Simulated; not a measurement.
# How bonds meet in 46B₂O₃–32SiO₂–11MgO–11CaO (mol %) glass

A 46B₂O₃–32SiO₂–11MgO–11CaO (mol %) glass at 2.41 g/cm³. 137 atoms were melted at 3000 K with Guillot and Sator's pair potential (2007) with the boron terms of Wang and co-workers (2018) and cooled to 300 K at 100 K/ps. After that cell and atoms were relaxed with PBE, which took the density from 2.52 to 2.41 g/cm³.

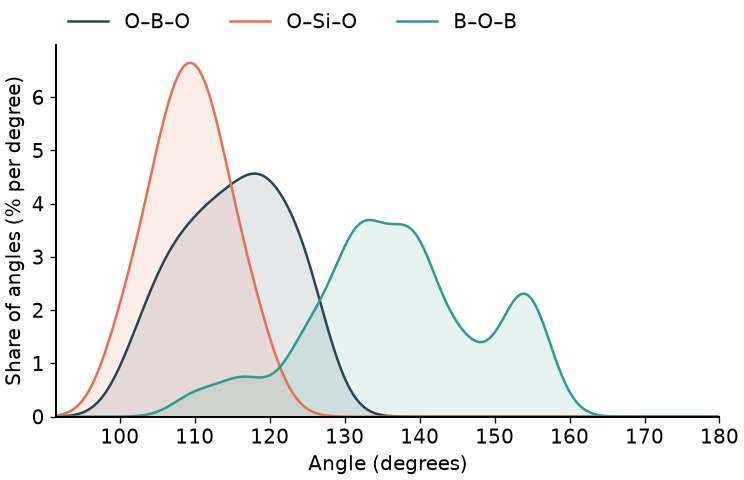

The O–B–O angles average 115.1° with a standard deviation of 7.1°; 24 of the 34 B atoms have three neighbours and 10 four, counted to 2.0 Å. The O–Si–O angles average 109.4° with a standard deviation of 5.0°; nearly all Si atoms have four neighbours. The B–O–B angles average 137.0° with a standard deviation of 11.5°. The curves are smoothed by 3°.

Values given without a source come from calculations.

The run (cell relaxation, PBE, Ca4Mg4Si12B34O83, 137 atoms, k-mesh 1×1×1, cutoff 420 eV) took 7.2 min on 4 threads of Intel Xeon Platinum 8488C (Sapphire Rapids), shared host.
